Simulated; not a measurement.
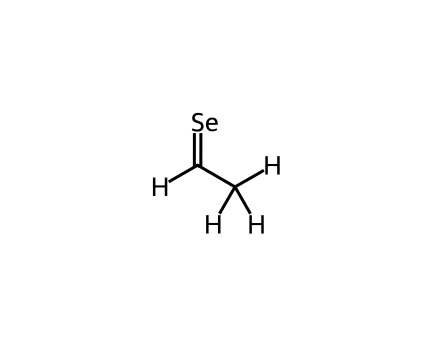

The picture comes from a calculation with the program.

2D structure.

Transcribe the drawing into SMILES.

Answer. CC=[Se]

What is the molecular formula?

Answer. C2H4Se.

An optimisation with PBE0-D4/def2-TZVP gave a structure of which point group?

Answer. Cs.

Cost: the PBE0-D4/def2-TZVP relaxation behind this (7 atoms in its input) took 17 s (wall time) on 2 threads of Arm Neoverse V1. The host was shared, and the program was a development build.
